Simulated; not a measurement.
# From PBEsol to G0W0: BeS (honeycomb bilayer), part 2 of 2

Wanted: the fundamental gap of BeS (honeycomb bilayer) with a many-body correction, and what it costs.

PBEsol, then G0W0 on it, plane waves, PAW. Known limits of the many-body steps: not at the basis limit; coarse mesh for a sheet.

So far. Step 2 (The PBEsol band structure): The gap is indirect, with the least direct gap 0.04 eV higher. Step 3 (G0W0 on the 6×6×1 mesh): The gap on the mesh goes from 3.68 eV to 5.81 eV, a correction of +2.12 eV. Between the two edge states, bare exchange in place of the xc potential would open the gap by 7.52 eV, and correlation takes back 5.40 eV. The start differs from the 3.62 eV found before because this mesh misses an edge.

## Step 3: G0W0 on the 6×6×1 mesh (continued)

Level of this step: G0W0 on PBEsol, plane waves, PAW.

Limits: finite bands, cutoff and mesh; coarse mesh for a sheet. v1 is the top filled band, c1 the lowest empty one. Levels before and after the correction, in eV, zero at the valence-band top of each column:

```csv
,conduction bottom,valence top
Kohn-Sham,3.68,0.00
G0W0,5.81,0.00
```

```csv
,level,occupation,energy (eV)
Kohn-Sham,(0.333 0.333 0) v2-v1,2,0.000
Kohn-Sham,(0.333 0.333 0) c1,0,3.681
Kohn-Sham,(0.333 0.333 0) c2,0,5.471
G0W0,(0.333 0.333 0) v2-v1,2,0.000
G0W0,(0.333 0.333 0) c1,0,5.806
G0W0,(0.333 0.333 0) c2,0,7.718
```

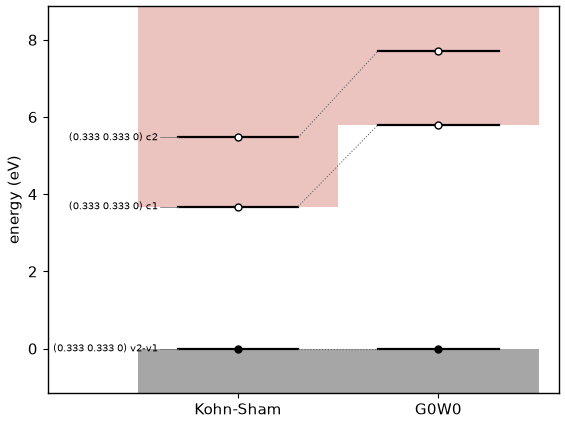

Levels before and after the correction. Shaded: valence and conduction bands. Filled marks are occupied levels, open marks empty ones.

The parts of the quasiparticle energy at the two band edges (eV; QP = start + Σx + Σc − Vxc):

```csv
run,edge,start,Σx,Σc,Vxc,Z,QP
G0W0,valence top,-6.54,-17.36,1.96,-14.20,0.77,-7.74
G0W0,conduction bottom,-2.86,-4.21,-3.44,-8.57,0.81,-1.93
```

The mesh misses an edge: the PBEsol gap is 3.68 eV on it and 3.62 eV over path and its own mesh together. Taking the shift of +2.12 eV as rigid gives 5.75 eV for the zone.

## Step 4: What spin-orbit coupling does to the gap

The many-body steps leave out spin-orbit coupling, so its effect is taken from a two-component run, with twice the bands.

This step: DFT, PBEsol with spin-orbit coupling, plane waves, PAW.

Contents of input.yaml:

```yaml
crystal:
  lattice:
    - [3.4246351979, 0.0, 0.0]
    - [-1.712317599, 2.9658210801, 0.0]
    - [0.0, 0.0, 30.2]
  atoms:
    - { symbol: Be, position: [0.3333333333, 0.6666666667, 0.4425510562] }
    - { symbol: S, position: [0.6666666667, 0.3333333333, 0.4420772014] }
    - { symbol: Be, position: [0.3333333333, 0.6666666667, 0.5574489438] }
    - { symbol: S, position: [0.0, 0.0, 0.5579227986] }
  periodic: [true, true, false]
kpoints:
  mp_grid: { grid: [6, 6, 1] }
  band_path:
    path:
      - [0.0, 0.0, 0.0]
      - [0.5, 0.0, 0.0]
      - [0.3333333333, 0.3333333333, 0.0]
      - [0.3, 0.3, 0.0]
      - [0.35, 0.3, 0.0]
    npoints: 1
hamiltonian:
  xc: pbesol
scf:
  occupations: { method: fixed }
  n_extra_bands: 10
magnetization:
  noncollinear: true
  spin_orbit: true
output:
  eigenvalues: true
  write_density: true
  write_potential: true
  elf: true
  volumetric_format: npy
```

Started as:

```bash
$ dft run input.yaml --threads 4 --pin off --max-ram 17510MiB --backend cpu --events-out ev --progress --plain --runs-dir out
```

Numbers of over 12 decimals in the logs are rounded to 6 here.

Log:

```text
[...]
non-collinear run that drives no moment, with spin-orbit: no starting moment large enough to seed its density (crystal.atoms[].spin), no starting occupations that ask for one, no magnetisation constraint and no magnetic field, so the semilocal B_xc is pinned to zero
Crystal: 4 atoms, lattice volume = 306.737 Å³
Basis set: ecut = 420 eV, 6005 PW (Γ)
Bands: 26, of which v1, the nominal top of the filled ones, is band 16 counted from 1 (15 counted from 0)
Symmetry: 12 space group operations + 12 with time reversal
[...]
k-points: 7 of 36
Projection manifold: j_resolved (fully-relativistic pseudo-atomic orbitals)
[...]
SCF iter   1: F=—  HF=-1954.397765 eV  |F-HF|=—  |Δ(HF+E_count)|=         —  Δρ=2.25e-2  dr2=1.91e0  dr2_m=0.00e0 (ungated)  ethr=3.10e-3  |M|=0.00e0 ∫|m|=0.00e0 μB  |m|>n=0.0e0 m-floor=0.0e0 τ_xc=0.0e0  β_m=0.30  ⟨swp⟩=10.4  Hψ=625  notcnv=0  defer=38
[...]
SCF iter   8: F=-1953.760997 eV  HF=-1953.760997 eV  |F-HF|=6.31e-9  |Δ(HF+E_count)|=   1.23e-7  Δρ=2.59e-6  dr2=2.64e-8  dr2_m=0.00e0 (ungated)  ethr=6.25e-10  |M|=0.00e0 ∫|m|=0.00e0 μB  |m|>n=0.0e0 m-floor=0.0e0 τ_xc=0.0e0  ⟨swp⟩=33.0  Hψ=1254  notcnv=0
SCF 1 converged in 8 iterations: F = -1953.760997 eV  dr2 = 2.64e-8
[...]
SCF converged after 8 iterations
Magnetization: |M| = 0.0000 μB,  M = (+0.0000, +0.0000, +0.0000) μB
Absolute magnetization: 0.0000 μB (∫|m|)
  site 0: m = (+0.0000, +0.0000, +0.0000) μB, |m| = 0.0000 μB  (R = 0.82 Å)
  site 1: m = (+0.0000, +0.0000, +0.0000) μB, |m| = 0.0000 μB  (R = 0.82 Å)
  site 2: m = (+0.0000, +0.0000, +0.0000) μB, |m| = 0.0000 μB  (R = 0.82 Å)
  site 3: m = (+0.0000, +0.0000, +0.0000) μB, |m| = 0.0000 μB  (R = 0.82 Å)
Free energy (F): -1953.760997 eV
[...]
Internal energy: -1953.760997 eV  (E = F + TS)
E sigma→0 (E₀):  -1953.760997 eV
Fermi energy:    -6.536783 eV
[...]
--- Band table (eV; the first three rows and the last of 7) ---
  k-point 0: bands = [... 12 lower, -6.9984, -6.9984, -6.9972, -6.9972, -1.5295 (-1.5295°), -1.5295 (-1.5295°), -0.6108 (-0.6130°), -0.6108 (-0.6130°), ... 6 higher]
  k-point 1: bands = [... 12 lower, -7.5311, -7.5311, -7.4416, -7.4416, -1.0291 (-1.0292°), -1.0291 (-1.0292°), -0.5437 (-0.5437°), -0.5437 (-0.5437°), ... 6 higher]
  k-point 2: bands = [... 12 lower, -7.9585, -7.9585, -6.9674, -6.9674, -1.6118, -1.6118, -1.1074, -1.1074, ... 6 higher]
  k-point 6: bands = [... 12 lower, -6.5371, -6.5371, -6.5368, -6.5368, -2.8557, -2.8557, -1.0666, -1.0666, ... 6 higher]
  ° read free of the cell's end (the report's vacuum.weakly_bound_levels)
```

It took 9 s on 4 threads of Arm Neoverse V1, shared host; peak memory 1 GiB; 33 s of CPU time.

This step gave:

```
gap                             : 3.624 eV
valence top at                  : k = (0.300, 0.300, 0.000)
conduction bottom at            : K
least direct gap                : 3.668 eV
cell height                     : 30.20 Å
thickness between outer atoms   : 3.499 Å
ionisation potential (top face) : 6.480 eV
electron affinity (top face)    : 2.856 eV
```

The gap is that of PBEsol.

With spin-orbit coupling the PBEsol gap goes from 3.624 eV to 3.624 eV, a change of −0.0002 eV, read at the same corners and edge points and on the mesh. Added to the G0W0 gap, 5.749 eV (5.806 eV on the mesh, less 0.057 eV for edges off it), it gives 5.749 eV.

## Step 5: What came out

```
PBEsol gap                           : 3.62 eV, indirect (only 43 meV under the direct gap)
G0W0 gap on the mesh                 : 5.81 eV, from k = (0.333, 0.333, 0.000) to k = (0.333, 0.333, 0.000)
G0W0 gap over the zone (rigid shift) : 5.75 eV
with the spin-orbit change           : 5.75 eV
GW settings                          : 6×6×1 mesh, 452 empty bands, screening to 75 eV
known limits                         : not at the basis limit; coarse mesh for a sheet
```

In words: The correction moves the gap on the mesh from 3.68 eV to 5.81 eV (+2.12 eV): the valence edge shifts by −1.20 eV and the conduction edge by +0.92 eV on the run's own scale; in a sheet such absolute shifts are far from their band limit. Z is 0.77 and 0.81 at the edges, as usual for well-defined quasiparticles. The GW step took 94 s, about 55 times the 1.7 s of the PBEsol step. The run is at finite bands, cutoff and mesh; with a second rung (190 bands and 41 eV gave 5.71 eV, 460 bands and 75 eV 5.81 eV), a line in one over the bands estimates the limit at 5.88 eV on this mesh. The mesh in the plane is coarse for a sheet; gap and any exciton binding can still move on denser ones.

[Paths, hosts, dates, memory and timing lines, banners, echoed tables and standing remarks are left out of the program output.]

[Logs are printed without paths, hosts, clocks, repeated set-up lines and the standing remarks that a program may print on its own settings, such as how far it seeks lower states.]

[Runs of the session that timed out or met a known fault of the program may be left out.]

[Cells called generated may have been cut or substituted from an entry of the Crystallography Open Database or the Materials Project.]

[Hosts, paths, dates, database ids (printed as entryN), source tags and the programs' standing remarks are cut or masked in the printed files.]
